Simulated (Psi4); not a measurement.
# BPH4 (SMILES BP), step by step, part 2 of 2

Psi4 1.11. The steps go on from the part before.

**4. The energy at CCSD(T)/cc-pVTZ (run 3)**

The input, job.inp:

```
memory 1600 mb

molecule {
  B      0.01815838    -1.68798274     0.24448710
  P      0.70870966     1.77380843     0.48093341
  H     -1.48441011    -2.62518297     1.64596279
  H      1.28915604    -2.99144968    -1.09182895
  H      1.22004687     2.53356904    -2.02223939
  H     -1.67370019     2.91572269     0.83410243
  units bohr
  symmetry c1
}

set {
  basis       cc-pVTZ
  scf_type    pk
  freeze_core true
}

E, wfn = energy("ccsd(t)", return_wfn=True)
print_variables()
```

Run with:

```sh
$ psi4 job.inp job.out -n 1
```

job.out, shortened:

```text
[...]
  Running in c1 symmetry.
[...]
  Nuclear repulsion =   45.993009148874435
[...]
  Multiplicity = 1
[...]
  Nalpha       = 12
  Nbeta        = 12
[...]
    Number of basis functions: 120
[...]
   @RHF iter   1:  -367.69197696114884   -6.15990e-01   1.86534e-03 DIIS/ADIIS
[...]
   @RHF iter  11:  -367.74852479650002   -5.24096e-11   8.35927e-09 DIIS
[...]
    Orbital Energies [Eh]
    ---------------------
    Doubly Occupied:
       1A    -79.932147     2A     -7.620088     3A     -7.478180
       4A     -5.372292     5A     -5.371943     6A     -5.371816
       7A     -0.863992     8A     -0.673233     9A     -0.553737
      10A     -0.486917    11A     -0.476402    12A     -0.361858
[...]
  @RHF Final Energy:  -367.74852479650002
   => Energetics <=
    Nuclear Repulsion Energy =             45.9930091488744353
    One-Electron Energy =                -598.3578585591565115
    Two-Electron Energy =                 184.6163246137821261
    Total Energy =                       -367.7485247964999644
[...]
 Multipole Moments:
 ------------------------------------------------------------------------------------
     Multipole            Electronic (a.u.)      Nuclear  (a.u.)        Total (a.u.)
 ------------------------------------------------------------------------------------
 L = 1.  Multiply by 2.5417464519 to convert [e a0] to [Debye]
 Dipole X            :          0.9241610           -1.1399670           -0.2158059
 Dipole Y            :          0.8878642           -0.8756339            0.0122303
 Dipole Z            :          0.8174902           -1.0377545           -0.2202643
 Magnitude           :                                                    0.3086068
[...]
      * MP2 total energy                      = -368.012848576829526
[...]
      * CCSD total energy                     = -368.051395039245335
[...]
      * CCSD(T) total energy                  = -368.063040589669242
[...]
```

It took 37 s on 1 thread of Intel Xeon 6975P-C (Granite Rapids), shared host; peak memory 1.5 GiB.

**5. The excited states at TD-wB97X-D/6-31G(d) (density fitting, Cartesian functions, save jk yes) (run 4)**

The input, job.in:

```
memory 1.6 GB

molecule geom {
  0 1
  B      0.009609    -0.893242     0.129377
  P      0.375033     0.938659     0.254499
  H     -0.785516    -1.389187     0.871006
  H      0.682192    -1.583007    -0.577771
  H      0.645621     1.340707    -1.070123
  H     -0.885684     1.542934     0.441388
  units angstrom
}

set {
  basis 6-31G*
  save_jk true
}

from psi4.driver.procrouting.response.scf_response import tdscf_excitations
e, wfn = energy("wb97x-d", return_wfn=True)
states = tdscf_excitations(wfn, states=6, tda=False)
print_variables()
```

Run with:

```sh
$ psi4 job.in job.out -n 1
```

job.out:

```text
Psi4 1.11 release

   => Loading Basis Set <=

    Name: 6-31G*
    Role: ORBITAL
    Keyword: BASIS

   => WB97X-D: Empirical Dispersion <=

    Chai and Head-Gordon Dispersion Correction

        s6 =       1.000000

         ---------------------------------------------------------
                                   SCF
                              RKS Reference
                        1 Threads,   1525 MiB Core
         ---------------------------------------------------------

  ==> Geometry <==

    Molecular point group: c1
    Full point group: C1

    Geometry (in Angstrom), charge = 0, multiplicity = 1:

       Center              X                  Y                   Z               Mass
    ------------   -----------------  -----------------  -----------------  -----------------
         B           -0.237615897475    -1.309428979001    -0.065540751690    11.009305360000
         P            0.127808102525     0.522472020999     0.059581248310    30.973761998420
         H           -1.032740897475    -1.805373979001     0.676088248310     1.007825032230
         H            0.434967102525    -1.999193979001    -0.772688751690     1.007825032230
         H            0.398396102525     0.924520020999    -1.265040751690     1.007825032230
         H           -1.132908897475     1.126747020999     0.246470248310     1.007825032230

  Running in c1 symmetry.

  Rotational constants: A =      2.91335  B =      0.43213  C =      0.39895 [cm^-1]
  Rotational constants: A =  87339.92397  B =  12955.02358  C =  11960.16343 [MHz]
  Nuclear repulsion =   45.993009082548987

  Charge       = 0
  Multiplicity = 1
  Electrons    = 24
  Nalpha       = 12
  Nbeta        = 12

  ==> Algorithm <==

  SCF Algorithm Type is DF.
  DIIS enabled.
  MOM disabled.
  Fractional occupation disabled.
  Guess Type is SAD.
  Energy threshold   = 1.00e-06
  Density threshold  = 1.00e-06
  Integral threshold = 1.00e-12

  ==> Primary Basis <==

  Basis Set: 6-31G*
    Blend: 6-31G*
    Number of shells: 22
    Number of basis functions: 42
    Number of Cartesian functions: 42
    Spherical Harmonics?: false
    Max angular momentum: 2

  ==> DFT Potential <==

   => LibXC <=

    Version 7.1.2

   => Composite Functional: WB97X-D <=

    wB97X-D Hyb-GGA Exchange-Correlation Functional

    Deriv               =              1
    GGA                 =           TRUE
    Meta                =          FALSE

    Exchange Hybrid     =           TRUE
    MP2 Hybrid          =          FALSE

   => Exchange-Correlation Functionals <=

    1.0000   wB97X-D range-separated functional

   => Exact (HF) Exchange <=

    0.7780            HF,LR [omega = 0.2000]
    0.2220               HF

   => LibXC Density Thresholds  <==

    XC_HYB_GGA_XC_WB97X_D:  1.00E-14

   => Molecular Quadrature <=

    Radial Scheme          =       TREUTLER
    Pruning Scheme         =           NONE
    Nuclear Scheme         =       TREUTLER

    Blocking Scheme        =         OCTREE
    BS radius alpha        =              1
    Pruning alpha          =              1
    Radial Points          =             75
    Spherical Points       =            302
    Total Points           =         130056
    Total Blocks           =           1033
    Max Points             =            256
    Max Functions          =             42
    Weights Tolerance      =       1.00E-15

   => Loading Basis Set <=

    Name: (6-31G* AUX)
    Role: JKFIT
    Keyword: DF_BASIS_SCF

  ==> Integral Setup <==

  DFHelper Memory: AOs need 0.013 GiB; user supplied 0.972 GiB.
  SCF_SUBTYPE=INCORE selected. In-core MEM_DF algorithm will be used.
  Using in-core AOs.

  ==> MemDFJK: Density-Fitted J/K Matrices <==

    J tasked:                   Yes
    K tasked:                   Yes
    wK tasked:                  Yes
    Omega:                2.000E-01
    Memory [MiB]:               995
    Algorithm:                 Core
    Schwarz Cutoff:           1E-12
    Mask sparsity (%):       0.0000
    Fitting Condition:        1E-10

   => Auxiliary Basis Set <=

  Basis Set: (6-31G* AUX)
    Blend: CC-PVDZ-JKFIT
    Number of shells: 96
    Number of basis functions: 311
    Number of Cartesian functions: 311
    Spherical Harmonics?: false
    Max angular momentum: 3

  Cached 100.0% of DFT collocation blocks in 0.145 [GiB].

  Minimum eigenvalue in the overlap matrix is 8.2412874971E-03.
  Reciprocal condition number of the overlap matrix is 1.4498088374E-03.
    Using symmetric orthogonalization.

  ==> Pre-Iterations <==

  SCF Guess: Superposition of Atomic Densities via on-the-fly atomic UHF (no occupation information).

   -------------------------
    Irrep   Nso     Nmo
   -------------------------
     A         42      42
   -------------------------
    Total      42      42
   -------------------------

  ==> Iterations <==

                           Total Energy        Delta E     RMS |[F,P]|

   @DF-RKS iter SAD:  -367.93698711649404   -3.67937e+02   0.00000e+00
   @DF-RKS iter   1:  -368.51353959822040   -5.76552e-01   4.65667e-03 ADIIS/DIIS
   @DF-RKS iter   2:  -368.53950869791225   -2.59691e-02   2.35893e-03 ADIIS/DIIS
   @DF-RKS iter   3:  -368.54596067809405   -6.45198e-03   2.91715e-04 ADIIS/DIIS
   @DF-RKS iter   4:  -368.54624222294768   -2.81545e-04   1.46342e-04 ADIIS/DIIS
   @DF-RKS iter   5:  -368.54629770203650   -5.54791e-05   3.48668e-05 DIIS
   @DF-RKS iter   6:  -368.54630320232417   -5.50029e-06   1.20533e-05 DIIS
   @DF-RKS iter   7:  -368.54630374198365   -5.39659e-07   2.01577e-06 DIIS
   @DF-RKS iter   8:  -368.54630375646019   -1.44765e-08   4.31425e-07 DIIS
  Energy and wave function converged.

  ==> Post-Iterations <==

   Electrons on quadrature grid:
      Ntotal   =   24.0000078902 ; deviation = 7.890e-06

    Orbital Energies [Eh]
    ---------------------

    Doubly Occupied:

       1A    -77.229027     2A     -6.878916     3A     -6.667984
       4A     -4.816087     5A     -4.814377     6A     -4.811430
       7A     -0.749926     8A     -0.583172     9A     -0.497176
      10A     -0.428428    11A     -0.426872    12A     -0.339039

    Virtual:

      13A      0.013776    14A      0.115241    15A      0.145317
      16A      0.196394    17A      0.254486    18A      0.255023
      19A      0.373158    20A      0.383894    21A      0.403043
      22A      0.408045    23A      0.500800    24A      0.500822
      25A      0.562354    26A      0.740547    27A      0.762756
      28A      0.772768    29A      0.858037    30A      0.888130
      31A      0.900299    32A      1.015416    33A      1.027721
      34A      1.163546    35A      1.232334    36A      1.367212
      37A      1.488093    38A      1.717170    39A      1.870192
      40A      1.876988    41A      3.489213    42A      3.598961

    Final Occupation by Irrep:
              A
    DOCC [    12 ]
    NA   [    12 ]
    NB   [    12 ]

  @DF-RKS Final Energy:  -368.54630375646019

   => Energetics <=

    Nuclear Repulsion Energy =             45.9930090825489870
    One-Electron Energy =                -598.5442887357135078
    Two-Electron Energy =                 204.5309300221133810
    DFT Exchange-Correlation Energy =     -20.5248027039801109
    Empirical Dispersion Energy =          -0.0011514214288342
    VV10 Nonlocal Energy =                  0.0000000000000000
    Total Energy =                       -368.5463037564601905

Computation Completed

Properties will be evaluated at   0.000000,   0.000000,   0.000000 [a0]

Properties computed using the SCF density matrix

 Multipole Moments:

 ------------------------------------------------------------------------------------
     Multipole            Electronic (a.u.)      Nuclear  (a.u.)        Total (a.u.)
 ------------------------------------------------------------------------------------

 L = 1.  Multiply by 2.5417464519 to convert [e a0] to [Debye]
 Dipole X            :          0.9026449           -1.1399670           -0.2373221
 Dipole Y            :          0.9593899           -0.8756339            0.0837560
 Dipole Z            :          0.7861233           -1.0377545           -0.2516312
 Magnitude           :                                                    0.3558864

 ------------------------------------------------------------------------------------

	total time  =          2 seconds =       0.03 minutes

******************************************************************************************
**********                               WARNING                                **********
**********       The names of excited state variables changed between 1.5       **********
**********     and 1.6. For a quick solution, remove the symmetry specifier     **********
**********   from the variable name. For full details, see 'Notes on Psivars'   **********
**********                        in the documentation.                         **********
******************************************************************************************

         ---------------------------------------------------------
                         TDSCF excitation energies
         ---------------------------------------------------------

  ==> Options <==

     Residual threshold  : 1.0000e-04
     Initial guess       : denominators
     Reference           : RHF
     Solver type         : RPA (Hamiltonian)

  ==> Requested Excitations <==

      6 singlet states with A symmetry

  ==> Seeking the lowest 6 singlet states with A symmetry

                        Generalized Hamiltonian Solver

  ==> Options <==

    Max number of iterations        = 60
    Eigenvector tolerance           = 1.0000e-04
    Max number of expansion vectors = 1200

  => Iterations <=
                              Max[D[value]]     Max[|R|]   # vectors
  HamiltonianSolver iter   1:   3.30501e-01  1.59823e-01     24
  HamiltonianSolver iter   2:   9.11759e-03  2.66197e-02     36
  HamiltonianSolver iter   3:   1.12279e-04  5.31484e-03     48
  HamiltonianSolver iter   4:   3.69235e-06  9.35189e-04     60
  HamiltonianSolver iter   5:   7.98127e-08  1.23156e-04     70
  HamiltonianSolver iter   6:   1.44963e-09  7.16645e-05     72      Converged

******************************************************************************************
**********                               WARNING                                **********
**********  Length-gauge rotatory strengths are **NOT** gauge-origin invariant  **********
******************************************************************************************

                                    Excitation Energy         Total Energy        Oscillator Strength             Rotatory Strength
     #   Sym: GS->ES (Trans)        au              eV              au          au (length)    au (velocity)    au (length)    au (velocity)
    ---- -------------------- --------------- --------------- --------------- --------------- --------------- --------------- ---------------
     1        A->A (1 A)       0.18868         5.13418        -368.35763       0.1051          0.0739          0.0000          0.0000
     2        A->A (1 A)       0.23386         6.36355        -368.31245       0.0011          0.0011          0.0000          0.0000
     3        A->A (1 A)       0.24519         6.67182        -368.30112       0.0578          0.0459         -0.0000         -0.0000
     4        A->A (1 A)       0.26547         7.22373        -368.28084       0.0321          0.0400          0.0000          0.0000
     5        A->A (1 A)       0.30158         8.20628        -368.24473       0.0790          0.1279         -0.0000         -0.0000
     6        A->A (1 A)       0.32907         8.95434        -368.21724       0.0035          0.0047          0.0000          0.0000

Contributing excitations and de-excitations
Only contributions with abs(coeff) > 1.00e-01 will be printed:

Excited State    1 (1 A):   0.18868 au   241.49 nm f = 0.1051
  Sums of squares: Xssq =  1.008841e+00; Yssq =  8.840618e-03; Xssq - Yssq =  1.000000e+00
     10a  ->  13a     0.286244 ( 8.194%)
     10a  ->  15a    -0.115844 ( 1.342%)
     12a  ->  13a    -0.945578 (89.412%)

Excited State    2 (1 A):   0.23386 au   194.83 nm f = 0.0011
  Sums of squares: Xssq =  1.000611e+00; Yssq =  6.113416e-04; Xssq - Yssq =  1.000000e+00
      9a  ->  13a    -0.183505 ( 3.367%)
     11a  ->  13a    -0.978372 (95.721%)

Excited State    3 (1 A):   0.24519 au   185.83 nm f = 0.0578
  Sums of squares: Xssq =  1.003055e+00; Yssq =  3.054823e-03; Xssq - Yssq =  1.000000e+00
     10a  ->  13a     0.950079 (90.265%)
     12a  ->  13a     0.276334 ( 7.636%)

Excited State    4 (1 A):   0.26547 au   171.63 nm f = 0.0321
  Sums of squares: Xssq =  1.002344e+00; Yssq =  2.343684e-03; Xssq - Yssq =  1.000000e+00
     12a  ->  14a    -0.990857 (98.180%)

Excited State    5 (1 A):   0.30158 au   151.08 nm f = 0.0790
  Sums of squares: Xssq =  1.003317e+00; Yssq =  3.317236e-03; Xssq - Yssq =  1.000000e+00
      9a  ->  14a     0.101798 ( 1.036%)
     12a  ->  15a    -0.980462 (96.131%)

Excited State    6 (1 A):   0.32907 au   138.46 nm f = 0.0035
  Sums of squares: Xssq =  1.000570e+00; Yssq =  5.698528e-04; Xssq - Yssq =  1.000000e+00
      9a  ->  13a    -0.955868 (91.368%)
     10a  ->  14a     0.213946 ( 4.577%)
     11a  ->  13a     0.182021 ( 3.313%)

******************************************************************************************
**********                               WARNING                                **********
**********       The names of excited state variables changed between 1.5       **********
**********     and 1.6. For a quick solution, remove the symmetry specifier     **********
**********   from the variable name. For full details, see 'Notes on Psivars'   **********
**********                        in the documentation.                         **********
******************************************************************************************

  Variable Map:
  ----------------------------------------------------------------------------
  "CURRENT ENERGY"                       =>    -368.546303756460
  "CURRENT REFERENCE ENERGY"             =>    -368.546303756460
  "DD SOLVATION ENERGY"                  =>       0.000000000000
  "DFT FUNCTIONAL TOTAL ENERGY"          =>    -368.545152335031
  "DFT TOTAL ENERGY"                     =>    -368.546303756460
  "DFT VV10 ENERGY"                      =>       0.000000000000
  "DFT XC ENERGY"                        =>     -20.524802703980
  "DISPERSION CORRECTION ENERGY"         =>      -0.001151421429
  "GRID ELECTRONS ALPHA"                 =>      12.000003945078
  "GRID ELECTRONS BETA"                  =>      12.000003945078
  "GRID ELECTRONS TOTAL"                 =>      24.000007890156
  "NUCLEAR REPULSION ENERGY"             =>      45.993009082549
  "ONE-ELECTRON ENERGY"                  =>    -598.544288735714
  "PCM POLARIZATION ENERGY"              =>       0.000000000000
  "PE ENERGY"                            =>       0.000000000000
  "SCF ITERATION ENERGY"                 =>    -368.546303756460
  "SCF ITERATIONS"                       =>       8.000000000000
  "SCF TOTAL ENERGY"                     =>    -368.546303756460
  "TWO-ELECTRON ENERGY"                  =>     204.530930022113
  "WB97X-D DISPERSION CORRECTION ENERGY" =>      -0.001151421429
  "XC GRID RADIAL POINTS"                =>      75.000000000000
  "XC GRID SPHERICAL POINTS"             =>     302.000000000000
  "XC GRID TOTAL POINTS"                 =>  130056.000000000000

  Array Variable Map:
  ----------------------------------------------------------------------------
  "CURRENT DIPOLE"                       =>      -0.237322069616 ... -0.251631226362 1 by 3
  "SCF DIPOLE"                           =>      -0.237322069616 ... -0.251631226362 1 by 3
  "SCF TOTAL ENERGIES"                   =>    -367.936987116494 ... -368.546303756460 1 by 9

    Psi4 run time: 0:00:06.45
```

Wall time 7.5 s (1 thread of Intel Xeon 6975P-C (Granite Rapids), shared host); peak memory 0.37 GiB.

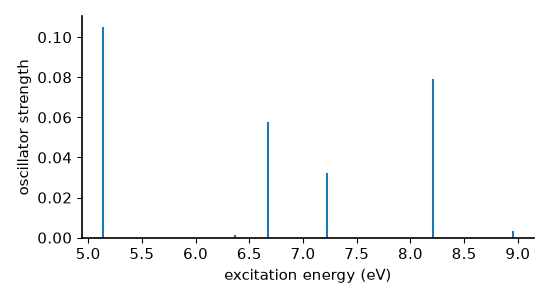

Vertical excitations as sticks.

The roots found:

```csv
excited state,energy (eV),strength,label
1,5.134,0.1051,A 1
2,6.364,0.0011,A 1
3,6.672,0.0578,A 1
4,7.224,0.0321,A 1
5,8.206,0.0790,A 1
6,8.954,0.0035,A 1
```

**6. Outcome**

What follows sums up all 2 parts.

| quantity | value |
| --- | --- |
| run 1, wB97X-D/6-31G*: total energy at the end | -368.54630 Eh |
| run 1, wB97X-D/6-31G*: dipole moment | 0.90 D |
| run 1, wB97X-D/6-31G*: HOMO energy | -9.23 eV |
| run 1, wB97X-D/6-31G*: LUMO energy | 0.37 eV |
| run 1, wB97X-D/6-31G*: HOMO–LUMO gap | 9.60 eV |
| run 1, wB97X-D/6-31G*: dispersion energy | -3.02 kJ/mol |
| run 2, wB97X-D/6-31G*: lowest harmonic wavenumber | 461 cm⁻¹ |
| run 2, wB97X-D/6-31G*: highest harmonic wavenumber | 2730 cm⁻¹ |
| run 2, wB97X-D/6-31G*: zero-point energy | 100.6 kJ/mol |
| run 2, wB97X-D/6-31G*: ideal-gas entropy at 400 K (symmetry number 1 as used) | 65.2 cal/(mol K) |
| run 3, CCSD(T)/cc-pVTZ: total energy | -368.06304 Eh |
| run 3, CCSD(T)/cc-pVTZ: HOMO energy (Hartree–Fock orbitals) | -9.85 eV |
| run 3, CCSD(T)/cc-pVTZ: LUMO energy (Hartree–Fock orbitals) | 1.68 eV |
| run 3, CCSD(T)/cc-pVTZ: HOMO–LUMO gap (Hartree–Fock orbitals) | 11.53 eV |
| run 3, CCSD(T)/cc-pVTZ: correlation energy (6 core orbitals frozen) | -314.5 mEh |
| run 3, CCSD(T)/cc-pVTZ: (T) correction | -11.65 mEh |
| run 3, CCSD(T)/cc-pVTZ: T1 diagnostic | 0.018 |
| run 4, TD-wB97X-D/6-31G*: ground-state or mean-field energy | -368.54630 Eh |
| run 4, TD-wB97X-D/6-31G*: dipole moment (wB97X-D Kohn–Sham density) | 0.90 D |
| run 4, TD-wB97X-D/6-31G*: HOMO energy (wB97X-D Kohn–Sham orbitals) | -9.23 eV |
| run 4, TD-wB97X-D/6-31G*: LUMO energy (wB97X-D Kohn–Sham orbitals) | 0.37 eV |
| run 4, TD-wB97X-D/6-31G*: HOMO–LUMO gap (wB97X-D Kohn–Sham orbitals) | 9.60 eV |
| run 4, TD-wB97X-D/6-31G*: dispersion energy | -3.02 kJ/mol |
| run 4, TD-wB97X-D/6-31G*: lowest excitation energy | 5.13 eV |

In words: The optimisation (run 1, wB97X-D/6-31G*) took 4 steps and changed the energy by -0.064 eV. All 12 modes (run 2, wB97X-D/6-31G*) are real, so the shape is a minimum at this level. The triples (run 3, CCSD(T)/cc-pVTZ) make up 3.7 % of the correlation energy. The brightest of the 6 transitions from the ground state lies at 5.13 eV (241 nm, f = 0.105).
